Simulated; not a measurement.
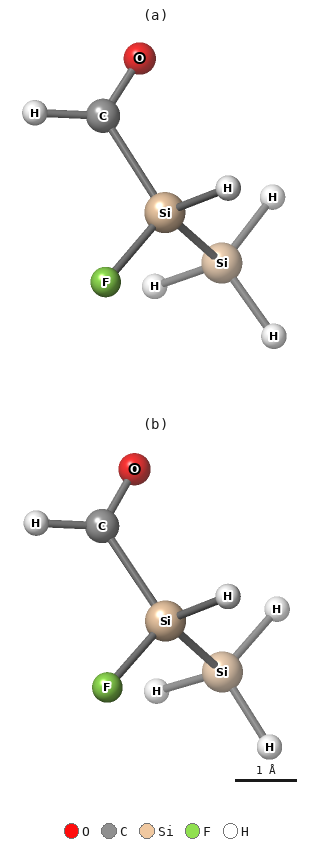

The structure of CH5FOSi2 before (top) and after (bottom) a relaxation, at one scale.

Style: ball-and-stick. Shown from a free direction.

The start comes from PBE-D4/def2-SVP.

The calculation used RKS PBE0-D4/def2-TZVP.

Input file:
```yaml
crystal:
  periodic: [false, false, false]
  atoms:
    - {symbol: O, position_ang: [-0.482503, 2.222423, 0.936271]}
    - {symbol: C, position_ang: [-0.340784, 1.138865, 1.478677]}
    - {symbol: Si, position_ang: [0.725216, -0.192981, 0.559715]}
    - {symbol: F, position_ang: [0.840170, -1.567774, 1.464550]}
    - {symbol: Si, position_ang: [-0.311389, -0.667978, -1.500760]}
    - {symbol: H, position_ang: [-0.832569, 0.914724, 2.479563]}
    - {symbol: H, position_ang: [2.103982, 0.386873, 0.395415]}
    - {symbol: H, position_ang: [-0.448601, 0.615262, -2.272439]}
    - {symbol: H, position_ang: [0.505566, -1.652659, -2.291405]}
    - {symbol: H, position_ang: [-1.675987, -1.247955, -1.246686]}
basis:
  gaussian: {orbitals: def2-TZVP}
hamiltonian: {xc: pbe0, dispersion: d4}
relax: {f_tol: 0.005, max_steps: 150}
```

Launched with:
```bash
dft run in.yaml --threads 4 --pin off --events-out ev --progress --plain --max-ram 10444MiB
```

Summarise the run.

Answer. The atom that moves furthest after the best rigid fit is O1 (0.11 Å). By element the largest moves are O 0.11 Å, H 0.10 Å, F 0.07 Å, C 0.03 Å, Si 0.03 Å. Among the contacts that change: Si3–F4 1.650 → 1.607 Å, C2–H6 1.137 → 1.116 Å, Si3–H7 1.505 → 1.486 Å, C2–Si3 1.938 → 1.921 Å. The energy falls by 1.49 kcal/mol in 10 accepted moves (11 points after the start). Largest force component: 1.1 eV/Å at the start, 0.0046 eV/Å at the end. The line search rejected the trial step at point 2 of the run, counted from 0. The run took 26 s on 4 threads of Intel Xeon Platinum 8488C, on a shared host.
